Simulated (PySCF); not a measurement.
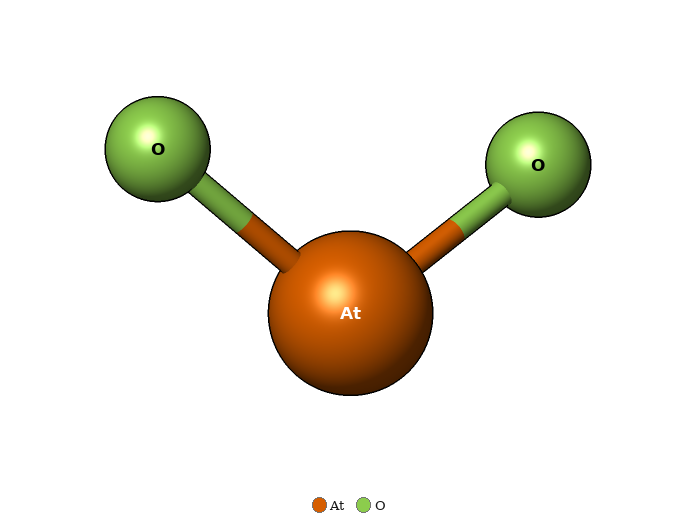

The species has charge −1 and is a spin singlet. The computed structure is the end point of a PBE0/def2-TZVPD with core potentials optimisation. Method: RKS-based PBE0, At def2-TZVPD with ECP60, O def2-TZVPD; scalar-relativistic core potentials; density fitting (PySCF 2.14.0).

Predict the main results.

The species is AtO2(-).
- HOMO energy (Kohn–Sham orbital): −0.51 eV
- mean static polarisability: 67.6 bohr³
- ideal-gas entropy at 298 K (rigid rotor, harmonic): 284.2 J/(mol K)
- harmonic zero-point energy: 9.3 kJ/mol

Timing: the PySCF run behind this (3 atoms in its input) needed 2.2 min (wall time) on 2 threads (processor not recorded).
